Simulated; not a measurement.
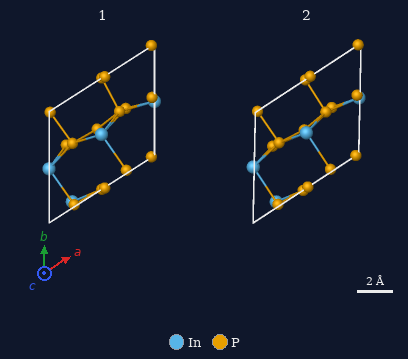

Two geometries of solid InP4 (a generated structure, set up in P1) (coarse preliminary run), drawn at one scale. One is the start of a relaxation, the other its converged end. A ball-and-stick model of the cell of the calculation, reduced to other axes (origin shifted), seen along the c axis. Lengths and directions refer to the drawn axes.

Method: DFT PBEsol, scalar-relativistic, plane waves, PAW. Set-up: plane-wave cutoff 420 eV; k-point mesh 4 × 4 × 3; occupations gaussian; smearing width 0.1 eV; no spin polarisation; cell and atoms relaxed; force threshold 0.04 eV/Å; at most 25 steps.

### Which of the two is the end point?

Structure 2 is the relaxed one. Case: 1 of 4 In atoms taken out at random, relaxed further on a centred mesh. After 4 accepted moves (5 points after the start) the energy has fallen by 7.4 meV per atom. The largest force component goes from 0.19 to 0.033 eV/Å. Pressure: 0.13 GPa at the start and 0.02 GPa at the end. The SCF was repeated once at an unchanged geometry on a basis and grid sized afresh for the cell, which shifted the energy by 0.2 meV per atom at most. The largest move relative to the cell is that of a P atom, 0.23 Å along [−2 0 −1]. By element the largest moves are P 0.23 Å, In 0.14 Å. Cell: a 7.273 → 7.344 Å (+1.0 %), b 7.321 → 7.344 Å (+0.3 %), c 7.434 → 7.701 Å (+3.6 %), α 62.1° → 61.2°, γ 61.4° → 60.1°. Volume +1.9 %. Near-neighbour distances that change, for instance: In–P 3.015 → 2.834 Å, In–P 2.949 → 2.825 Å, In–P 2.866 → 2.776 Å, In–P 2.765 → 2.841 Å. Among the angles between lasting bonds that change: P–P–P 108.1° → 97.6°, In–P–P 84.5° → 93.4°, P–In–P 83.1° → 90.8°. The space group stays P1 (No. 1).

Cost: the PBEsol cell relaxation behind this (15 atoms in its input) took 59 s on 4 threads of Intel Xeon Platinum 8488C (Sapphire Rapids), with a peak memory of 1 GiB. Command: `dft run input.yaml --threads 4 --pin off --max-ram 9216MiB --backend cpu --events-out ev --progress --plain --runs-dir out`. The host was shared, so the time is rough. The program was a development build.
